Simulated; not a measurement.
**Single-point calculation of Mg3TiN**

The run: single-point calculation of Mg3TiN (P4/mmm, 5 atoms in the cell). Method and program: DFT PBE, scalar-relativistic, plane waves, PAW, spin-polarised.

The structure was made by a generator, so it may or may not be a known phase. Figures and captions count atoms from 1; the log counts them from 0 in places.

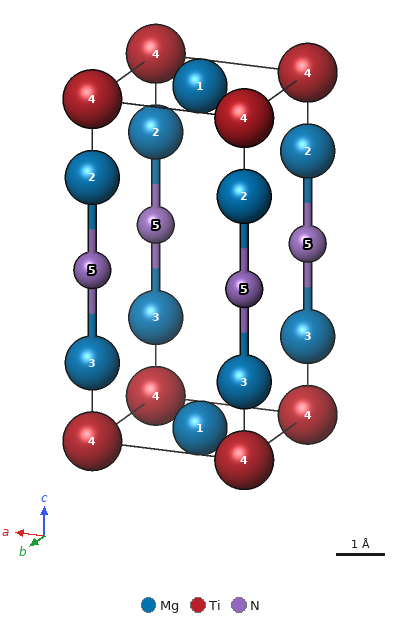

The input geometry (ball-and-stick view of the cell of the calculation, seen at an oblique angle; atoms are numbered from 1 in the order of the input).

The input
```yaml
crystal:
  lattice:
    - [3.48590573, 0.0, 0.0]
    - [0.0, 3.48590573, 0.0]
    - [0.0, 0.0, 7.59012582]
  atoms:
    - { symbol: Mg, position: [0.5, 0.5, 0.0] }
    - { symbol: Mg, position: [0.0, 0.0, 0.77103109] }
    - { symbol: Mg, position: [0.0, 0.0, 0.22896891] }
    - { symbol: Ti, position: [0.0, 0.0, 0.0], spin: 1.0 }
    - { symbol: "N", position: [0.0, 0.0, 0.5] }
basis:
  ecutwfc: 420
kpoints:
  mp_grid: { grid: [6, 6, 2] }
hamiltonian:
  xc: pbe
scf:
  occupations: { method: gaussian, width: 0.1 }
  lower_state_search: "off"
output:
  forces: true
  stress: true
  eigenvalues: true
  populations: true
magnetization:
  spin_polarized: true
```

Launched with:
```bash
dft run input.yaml --threads 1 --pin off --max-ram 2560MiB --backend cpu --events-out ev --progress --plain --runs-dir out
```

Log
```
Engine: dft, x86_64-unknown-linux-gnu
Pseudopotentials: kind: paw
Pseudopotential: Mg, paw, valence charge 10, recommended cutoff 420 eV (normal), Mg.paw
Pseudopotential: Ti, paw, valence charge 12, recommended cutoff 420 eV (normal), Ti.paw
Pseudopotential: N, paw, valence charge 5, recommended cutoff 420 eV (normal), N.paw
Functional definition: PBE
  parameter kappa = 0.804
  parameter beta = 0.06672455060314922
  exchange = pbe_x(kappa = kappa, mu = beta*pi^2/3)
  correlation = pbe_c(beta = beta)
Crystal: 5 atoms, lattice volume = 92.232 Å³
Basis set: ecut = 420 eV, 1773 PW (Γ), exchange–correlation on 48×48×108 points (8 copies of the dense FFT grid, shifted against one another)
Bands: 29, of which v1, the nominal top of the filled ones, is band 24 counted from 1 (23 counted from 0)
Symmetry: 16 space group operations
Space group: P4/mmm (ITA 123), of the structure as read, at distance tolerance 4.5e-5 Å
Magnetic group: BNS 123.339 (UNI 999), of the structure as read, at distance tolerance 4.5e-5 Å
k-points: 20 of 72
Non-local potential: Mg, projectors of the file, l = 0: 3, l = 1: 2, l = 2: 1
Non-local potential: Ti, projectors of the file, l = 0: 3, l = 1: 2, l = 2: 3, l = 3: 1
Non-local potential: N, projectors of the file, l = 0: 2, l = 1: 2, l = 2: 1
PAW form: soft (Blöchl's): semilocal exchange-correlation on the pseudo side does not see the compensation charge
PAW one-centre angular grid: Mg, 110 points (default); XC on 64 Gauss nodes
PAW one-centre angular grid: Ti, 590 points (default); XC on 64 Gauss nodes
PAW one-centre angular grid: N, 110 points (default); XC on 64 Gauss nodes
Initial density: superposition of atomic densities (chi_scale 0.1, normalization cell, long waves 32 % of neutral atoms (reshape's long-wave potential 1.32 eV rms, cloud 2.12 Å wide))
Starting moments: Σ|m| = 1 μB on 1 of 5 sites
Initial wavefunctions: pseudopotential atomic-orbital guess
Functional: x = pbe(κ = 0.804, μ = 0.2195149727645171), c = pbe(β = 0.06672455060314922)
SCF iter   1: F=—  HF=-8671.393169 eV  |F-HF|=—  |Δ(HF+E_count)|=         —  Δρ=1.95e-1 (↑1.63e-1 ↓1.95e-1)  dr2=3.85e2  dr2_m=3.15e-1  M=0.218 μB ∫|m|=0.343 μB  β_m=0.30  ethr=3.10e-3  ⟨swp⟩=6.2  Hψ=5280  notcnv=0
preconditioner: auto → Kerker (q_TF=auto, 2.438 Å⁻¹)  [metal: Δε(μ)=0.026 eV  Ē_g=6.989 eV  σ=0.100 eV  W_gap=0.14  n_scr=16 (ndim 8)  ℏωp=15.0 eV  f_vac=0.058  D(μ)=1.69/eV (n_scr^D=8)]
spin=Collinear: Kerker preconditioning applied to the charge; magnetization (m = ρ↑ − ρ↓) channel mixes plain (no charge-response kernel on spin).
SCF iter   2: F=—  HF=-8643.558109 eV  |F-HF|=—  |Δ(HF+E_count)|=    2.78e1  Δρ=7.64e-2 (↑7.64e-2 ↓5.05e-2)  dr2=1.44e1  dr2_m=2.36e-1  M=0.268 μB ∫|m|=0.314 μB  β_m=0.30  ethr=3.10e-3  ⟨swp⟩=4.1  Hψ=3227  notcnv=0  defer=49
SCF iter   3: F=—  HF=-8641.984110 eV  |F-HF|=—  |Δ(HF+E_count)|=    1.57e0  Δρ=4.52e-2 (↑4.51e-2 ↓4.52e-2)  dr2=4.16e1  dr2_m=5.98e-2  M=0.388 μB ∫|m|=0.439 μB  β_m=0.30  ethr=3.10e-3  ⟨swp⟩=3.4  Hψ=2690  notcnv=0  defer=12
SCF iter   4: F=—  HF=-8641.082349 eV  |F-HF|=—  |Δ(HF+E_count)|=   9.02e-1  Δρ=6.94e-2 (↑6.94e-2 ↓6.07e-2)  dr2=2.53e1  dr2_m=6.08e-2  M=0.368 μB ∫|m|=0.376 μB  β_m=0.30  ethr=3.10e-3  ⟨swp⟩=3.1  Hψ=2172  notcnv=0  defer=15
SCF iter   5: F=—  HF=-8641.642866 eV  |F-HF|=—  |Δ(HF+E_count)|=   5.61e-1  Δρ=6.36e-2 (↑6.33e-2 ↓6.36e-2)  dr2=3.22e1  dr2_m=2.15e-2  M=0.311 μB ∫|m|=0.344 μB  β_m=0.30  ethr=3.10e-3  ⟨swp⟩=3.4  Hψ=2695  notcnv=0  defer=33
SCF iter   6: F=—  HF=-8639.856579 eV  |F-HF|=—  |Δ(HF+E_count)|=    1.79e0  Δρ=4.78e-2 (↑4.78e-2 ↓3.92e-2)  dr2=1.81e1  dr2_m=2.88e-2  M=0.292 μB ∫|m|=0.303 μB  β_m=0.30  ethr=3.10e-3  ⟨swp⟩=3.4  Hψ=2627  notcnv=0  defer=29
SCF iter   7: F=—  HF=-8641.119713 eV  |F-HF|=—  |Δ(HF+E_count)|=    1.26e0  Δρ=6.96e-2 (↑6.96e-2 ↓6.91e-2)  dr2=6.51e1  dr2_m=6.56e-3  M=0.420 μB ∫|m|=0.453 μB  β_m=1.00  ethr=3.10e-3  ⟨swp⟩=3.0  Hψ=2032  notcnv=0  defer=31
SCF iter   8: F=—  HF=-8639.658584 eV  |F-HF|=—  |Δ(HF+E_count)|=    1.46e0  Δρ=3.16e-2 (↑3.16e-2 ↓2.96e-2)  dr2=5.79e0  dr2_m=5.09e-3  M=0.453 μB ∫|m|=0.496 μB  β_m=1.00  ethr=3.10e-3  ⟨swp⟩=2.7  Hψ=1730  notcnv=0  defer=15
SCF iter   9: F=—  HF=-8639.193845 eV  |F-HF|=—  |Δ(HF+E_count)|=   4.65e-1  Δρ=2.19e-2 (↑2.19e-2 ↓1.93e-2)  dr2=4.15e0  dr2_m=5.60e-3  M=0.547 μB ∫|m|=0.609 μB  β_m=1.00  ethr=3.10e-3  ⟨swp⟩=2.5  Hψ=1973  notcnv=0  defer=14
SCF iter  10: F=—  HF=-8639.105192 eV  |F-HF|=—  |Δ(HF+E_count)|=   8.87e-2  Δρ=9.47e-3 (↑9.47e-3 ↓4.88e-3)  dr2=3.42e-1  dr2_m=1.03e-2  M=0.401 μB ∫|m|=0.463 μB  β_m=0.30  ethr=3.10e-3  ⟨swp⟩=2.1  Hψ=1403  notcnv=0  defer=13
SCF iter  11: F=—  HF=-8639.093928 eV  |F-HF|=—  |Δ(HF+E_count)|=   1.13e-2  Δρ=4.97e-3 (↑4.97e-3 ↓3.74e-3)  dr2=1.46e-1  dr2_m=3.46e-3  M=0.497 μB ∫|m|=0.562 μB  β_m=1.00  ethr=7.28e-4  ⟨swp⟩=2.2  Hψ=1692  notcnv=0  defer=7
SCF iter  12: F=—  HF=-8639.099023 eV  |F-HF|=—  |Δ(HF+E_count)|=   5.09e-3  Δρ=3.43e-3 (↑3.43e-3 ↓1.97e-3)  dr2=6.01e-2  dr2_m=1.36e-3  M=0.461 μB ∫|m|=0.528 μB  β_m=0.30  ethr=3.12e-4  ⟨swp⟩=1.9  Hψ=1381  notcnv=0  defer=7
SCF iter  13: F=—  HF=-8639.100737 eV  |F-HF|=—  |Δ(HF+E_count)|=   1.71e-3  Δρ=2.91e-3 (↑2.91e-3 ↓1.79e-3)  dr2=3.39e-2  dr2_m=1.10e-3  M=0.481 μB ∫|m|=0.545 μB  β_m=0.30  ethr=1.28e-4  ⟨swp⟩=1.3  Hψ=1187  notcnv=0  defer=7
SCF iter  14: F=—  HF=-8639.101044 eV  |F-HF|=—  |Δ(HF+E_count)|=   3.06e-4  Δρ=1.79e-3 (↑1.79e-3 ↓1.08e-3)  dr2=3.50e-3  dr2_m=1.53e-3  M=0.514 μB ∫|m|=0.576 μB  β_m=1.00  ethr=7.20e-5  ⟨swp⟩=1.0  Hψ=1154  notcnv=0  defer=7
SCF iter  15: F=—  HF=-8639.104201 eV  |F-HF|=—  |Δ(HF+E_count)|=   3.16e-3  Δρ=3.15e-3 (↑2.86e-3 ↓3.15e-3)  dr2=2.28e-4  dr2_m=7.62e-3  M=0.629 μB ∫|m|=0.691 μB  β_m=1.00  ethr=7.44e-6  ⟨swp⟩=2.0  Hψ=1495  notcnv=0  defer=7
SCF iter  16: F=—  HF=-8639.118238 eV  |F-HF|=—  |Δ(HF+E_count)|=   1.40e-2  Δρ=6.42e-3 (↑6.42e-3 ↓6.35e-3)  dr2=5.32e-5  dr2_m=3.45e-2  M=0.864 μB ∫|m|=0.926 μB  β_m=0.30  ethr=4.84e-7  ⟨swp⟩=3.0  Hψ=1949  notcnv=0  defer=7
Mixer restart at iter 16: flushing history
spin-set hold released at iteration 16 (site moments' squared step at or under half its running peak, from the soft ceiling on): the magnetisation degrees of freedom join the quasi-Newton model from the next iteration; the mixer history was flushed
SCF iter  17: F=—  HF=-8639.134883 eV  |F-HF|=—  |Δ(HF+E_count)|=   1.66e-2  Δρ=7.52e-3 (↑7.52e-3 ↓7.25e-3)  dr2=9.90e-5  dr2_m=4.61e-2  M=0.960 μB ∫|m|=1.026 μB  β_m=0.63  ethr=1.13e-7  ⟨swp⟩=3.1  Hψ=1902  notcnv=0  defer=6
SCF iter  18: F=—  HF=-8639.101806 eV  |F-HF|=—  |Δ(HF+E_count)|=   3.31e-2  Δρ=1.82e-3 (↑7.80e-4 ↓1.82e-3)  dr2=1.14e-2  dr2_m=5.89e-4  M=0.418 μB ∫|m|=0.593 μB  β_m=0.62  ethr=1.13e-7  ⟨swp⟩=4.5  Hψ=2632  notcnv=0  defer=5
SCF iter  19: F=—  HF=-8639.103286 eV  |F-HF|=—  |Δ(HF+E_count)|=   1.48e-3  Δρ=2.43e-3 (↑2.43e-3 ↓1.38e-3)  dr2=4.03e-2  dr2_m=2.54e-4  M=0.457 μB ∫|m|=0.593 μB  β_m=0.49  ethr=1.13e-7  ⟨swp⟩=3.2  Hψ=2519  notcnv=0  defer=5  recentre
SCF iter  20: F=—  HF=-8639.106968 eV  |F-HF|=—  |Δ(HF+E_count)|=   3.68e-3  Δρ=3.96e-3 (↑3.96e-3 ↓3.85e-3)  dr2=1.33e-4  dr2_m=1.29e-2  M=0.683 μB ∫|m|=0.751 μB  β_m=0.75  ethr=1.13e-7  ⟨swp⟩=3.3  Hψ=2464  notcnv=0  defer=5
SCF iter  21: F=—  HF=-8639.102531 eV  |F-HF|=—  |Δ(HF+E_count)|=   4.44e-3  Δρ=4.51e-4 (↑3.65e-4 ↓4.51e-4)  dr2=1.07e-4  dr2_m=1.35e-4  M=0.481 μB ∫|m|=0.575 μB  β_m=0.87  ethr=1.13e-7  ⟨swp⟩=3.0  Hψ=2081  notcnv=0  defer=5
SCF iter  22: F=—  HF=-8639.102513 eV  |F-HF|=—  |Δ(HF+E_count)|=   1.76e-5  Δρ=1.38e-4 (↑1.38e-4 ↓9.65e-5)  dr2=1.02e-5  dr2_m=1.12e-5  M=0.452 μB ∫|m|=0.585 μB  β_m=0.88  ethr=1.13e-7  ⟨swp⟩=2.0  Hψ=1511  notcnv=0  defer=5
SCF iter  23: F=—  HF=-8639.102246 eV  |F-HF|=—  |Δ(HF+E_count)|=   2.68e-4  Δρ=3.29e-4 (↑2.90e-4 ↓3.29e-4)  dr2=5.16e-6  dr2_m=8.07e-5  M=0.476 μB ∫|m|=0.576 μB  β_m=0.88  ethr=2.17e-8  ⟨swp⟩=2.7  Hψ=1997  notcnv=0  defer=5
SCF iter  24: F=—  HF=-8639.102220 eV  |F-HF|=—  |Δ(HF+E_count)|=   2.52e-5  Δρ=7.10e-5 (↑5.62e-5 ↓7.10e-5)  dr2=1.60e-6  dr2_m=3.36e-6  M=0.462 μB ∫|m|=0.577 μB  β_m=0.94  ethr=1.10e-8  ⟨swp⟩=2.3  Hψ=1463  notcnv=0  defer=5
SCF iter  25: F=—  HF=-8639.102219 eV  |F-HF|=—  |Δ(HF+E_count)|=   1.06e-6  Δρ=2.07e-5 (↑2.07e-5 ↓9.16e-6)  dr2=7.51e-7  dr2_m=1.70e-7  M=0.458 μB ∫|m|=0.581 μB  β_m=0.82  ethr=3.40e-9  ⟨swp⟩=2.0  Hψ=1432  notcnv=0  defer=5
iter 26 did not close the SCF: its close was put off for a magnetic moment that had not settled (scf_convergence_deferred on its scf_iter line)
SCF iter  26: F=-8639.102219 eV  HF=-8639.102219 eV  |F-HF|=6.31e-8  |Δ(HF+E_count)|=   6.82e-8  Δρ=3.47e-6 (↑1.56e-6 ↓3.47e-6)  dr2=7.49e-8  dr2_m=1.78e-9  M=0.459 μB ∫|m|=0.580 μB  β_m=0.77  ethr=2.13e-10  ⟨swp⟩=3.8  Hψ=4030  notcnv=0
iter 27 did not close the SCF: its close was put off for a magnetic moment that had not settled (scf_convergence_deferred on its scf_iter line)
SCF iter  27: F=-8639.102219 eV  HF=-8639.102219 eV  |F-HF|=1.47e-9  |Δ(HF+E_count)|=  6.91e-10  Δρ=1.89e-6 (↑1.71e-6 ↓1.89e-6)  dr2=2.46e-9  dr2_m=2.60e-9  M=0.459 μB ∫|m|=0.581 μB  β_m=0.81  ethr=1.59e-10  ⟨swp⟩=2.0  Hψ=3046  notcnv=0
SCF iter  28: F=-8639.102219 eV  HF=-8639.102219 eV  |F-HF|=3.35e-9  |Δ(HF+E_count)|=  4.46e-10  Δρ=9.58e-7 (↑9.58e-7 ↓5.24e-7)  dr2=4.31e-9  dr2_m=2.67e-10  M=0.459 μB ∫|m|=0.581 μB  ethr=5.23e-12  ⟨swp⟩=1.3  Hψ=2773  notcnv=0
The SCF converged. Along the directions that its mixing steps explored, a Ritz value of the dielectric operator 1 − χ₀K read negative at each of the last 4 readings (its real part and the size of its imaginary part sum to between -1.9 and -1.1).
SCF 1 converged in 28 iterations: F = -8639.102219 eV  dr2 = 4.31e-9
  greatest PAW one-centre occupation: 1.009 electrons in one spin orbital (limit 2), on the Ti atom at site 3 (counted from 0), in its partial waves of l = 1
```

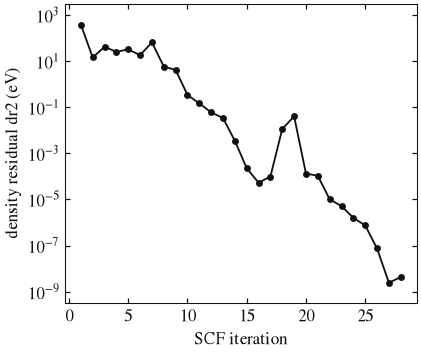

Convergence of the self-consistent field: density residual dr2 against the SCF iteration. The residual falls unevenly and jumps up by a factor of two or more 4 times on the way down.

```
No search for a lower state was made along the close's negative reading: the deck asks for none (scf.lower_state_search: off) (following: asked_to_warn; scf.lower_state_search in the input reference).
SCF converged after 28 iterations
Magnetization: 0.4589 μB (23.7294 up, 23.2706 down)
Absolute magnetization: 0.5792 μB (∫|ρ↑−ρ↓|, with the PAW one-centre terms)
Spin contamination: 0.0930 ħ² per cell (⟨S²⟩ above its minimum at these occupations)
Per-site moments (μB) at R_I (Å): [(-0.0009788480888685946, 1.0167743768572675), (0.006699770487907136, 0.7168849197544054), (0.006699770487907216, 0.7168849197544057), (0.2651360538349228, 0.7168849197544054), (-0.01844368329532849, 0.8485785306205944)]
Free energy (F): -8639.102219 eV
Harris-Foulkes:  -8639.102219 eV  (|F-HF|=3.35e-9)
Internal energy: -8639.073739 eV  (E = F + TS)
E sigma→0 (E₀):  -8639.087979 eV
Entropy (-TS):   -0.028480 eV (-5.696 meV/atom)
Fermi energy:    5.891030 eV
--- Per-component energies (eV) ---
  E_band       = -1302.945145
  E_kinetic    = 644.861995
  E_local      = -7982.558157  (includes V_loc(G=0)·N_el)
  E_nonlocal   = 352.102870
  E_hartree    = 3135.973816
  E_xc         = -246.127421
  E_vxc        = -312.709183  (∫ρ·V_xc dr)
  E_paw        = -2054.897548  (= ΣΔE_a)
  E_vpaw       = -276.586417  (= ΣTr[D̂ρ^β])
  E_aug_tail   = 0.000202  (compensation charges beyond the density's cutoff)
  E_ewald      = -2488.429497
  E_smearing   = -0.028480  (= −TS)
  E_closure    = -0.000000  (closes the sum)
  Σ components = -8639.102219   (vs F -8639.102219, Δ=0.00e0)
--- Forces (eV/Å), atoms counted from 1 ---
  atom   1  Mg     0.00000000     0.00000000     0.00000000
  atom   2  Mg     0.00000000     0.00000000   -13.88123136
  atom   3  Mg     0.00000000     0.00000000    13.88123136
  atom   4  Ti     0.00000000    -0.00000000     0.00000000
  atom   5  N     -0.00000000    -0.00000000     0.00000000
  max |Σ_I F_I| component: 1.93e-29 eV/Å
--- Stress (GPa, compression-positive) ---
        7.759240       0.000000       0.000000
        0.000000       7.759240       0.000000
        0.000000       0.000000      69.305161
  P = ⅓ Tr σ = 28.2745 GPa (282.745 kbar)
--- Band table (eV; the first three rows and the last of 40) ---
  k-point 0 ↑: bands = ["-70.6877", "-70.6816", "-68.9024", "-50.6212", "-38.0540", "-37.5395", "-37.2600", "-37.2600", "-37.2523", "-37.2523", "-35.6926", "-35.6926", "-35.6115", "-27.3116", "-26.6140", "-26.6140", "-6.2183", "-0.0807", "2.2110", "4.8210", "5.2450", "5.5746", "5.5746", "5.6617", "6.1829", "6.1829", "7.1068", "9.2575", "11.2553"]
  k-point 1 ↑: bands = ["-70.6877", "-70.6816", "-68.9024", "-50.6212", "-38.0544", "-37.5390", "-37.2600", "-37.2600", "-37.2523", "-37.2523", "-35.6926", "-35.6926", "-35.6115", "-27.3118", "-26.6140", "-26.6140", "-6.2113", "-0.2309", "3.3498", "3.3995", "4.8218", "5.5642", "5.5642", "6.2005", "6.2005", "6.3715", "7.1068", "10.6003", "11.1852"]
  k-point 2 ↑: bands = ["-70.6877", "-70.6816", "-68.9023", "-50.6204", "-38.0537", "-37.5394", "-37.2614", "-37.2599", "-37.2537", "-37.2522", "-35.6926", "-35.6916", "-35.6112", "-27.3104", "-26.6351", "-26.6156", "-6.1626", "0.2966", "2.3941", "4.6944", "4.8104", "5.5467", "5.6296", "6.0097", "6.1133", "6.2205", "6.8423", "9.5686", "9.9558"]
  k-point 19 ↓: bands = ["-70.6780", "-70.6722", "-68.9032", "-50.2394", "-38.0205", "-37.5264", "-37.2541", "-37.2541", "-37.2466", "-37.2466", "-35.7028", "-35.7028", "-35.6149", "-26.8326", "-26.3590", "-26.3590", "-5.8180", "3.8974", "4.0112", "4.2606", "4.2606", "5.1790", "5.1790", "5.4452", "5.4452", "7.1433", "8.6399", "8.8616", "8.8887"]
--- Löwdin populations: 5 sites ---
  site symbol       q [e]    m [muB]
     0     Mg      9.1890    -0.0059
     1     Mg      8.7004    -0.0071
     2     Mg      8.7004    -0.0071
     3     Ti     13.2905     0.5182
     4      N      6.0335    -0.0265
  spilling = 0.023111 (of n_electrons = 47.000000)
```

File populations.tsv
```
# site	symbol	l	j	q_up	q_dn
# orbitals = lowdin
# n_electrons = 47.000000
# spilling = 0.023111
0	Mg	0_2S	-	0.995958	0.995856
0	Mg	0_3S	-	0.596096	0.602063
0	Mg	1_2P	-	2.999528	2.999522
1	Mg	0_2S	-	0.986736	0.986591
1	Mg	0_3S	-	0.363660	0.371098
1	Mg	1_2P	-	2.996256	2.996064
2	Mg	0_2S	-	0.986736	0.986591
2	Mg	0_3S	-	0.363660	0.371098
2	Mg	1_2P	-	2.996256	2.996064
3	Ti	0_3S	-	0.923630	0.923950
3	Ti	0_4S	-	0.494143	0.489009
3	Ti	1_3P	-	2.987244	2.987509
3	Ti	2_3D	-	2.499320	1.985652
4	N	0_2S	-	0.943130	0.942954
4	N	1_2P	-	2.060340	2.087065
```

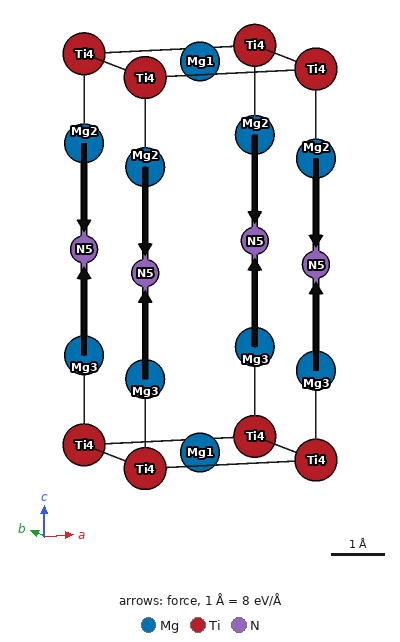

Forces on the atoms as black arrows (ball-and-stick view of the cell of the calculation, seen slightly off an axis; atoms are numbered from 1 in the order of the input). The largest act on Mg2, Mg3 (13.88 eV/Å). The geometry is not a stationary point of this energy.

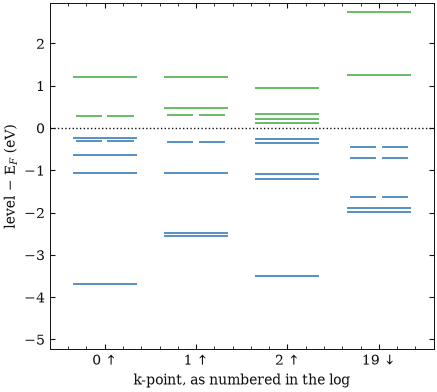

Kohn–Sham levels near the Fermi level (dotted) at the few k-points that the log prints; levels within 0.02 eV of each other stand side by side. The system is metallic on the full mesh.

Summary

| quantity | value |
| --- | --- |
| outcome | converged |
| space group (tolerance 0.01 Å) | P4/mmm (123) |
| electrons treated | 47 |
| free energy | −8639.1022 eV |
| Fermi energy | 5.891 eV |
| gap on the k-point mesh | none (metallic) |
| net moment of the cell | 0.46 μB |
| integrated absolute moment | 0.58 μB |
| pressure | 28.27 GPa |
| largest force (length of the vector) | 13.881 eV/Å |
| hardware | 1 thread of Intel Xeon (Granite Rapids), 32 GiB of memory available, shared host |
| wall time | 12 s |
| peak memory | 0.46 GiB |

Remarks

The electronic state found may not be the lowest one. Warnings of the run: a screening estimate came out negative during mixing.
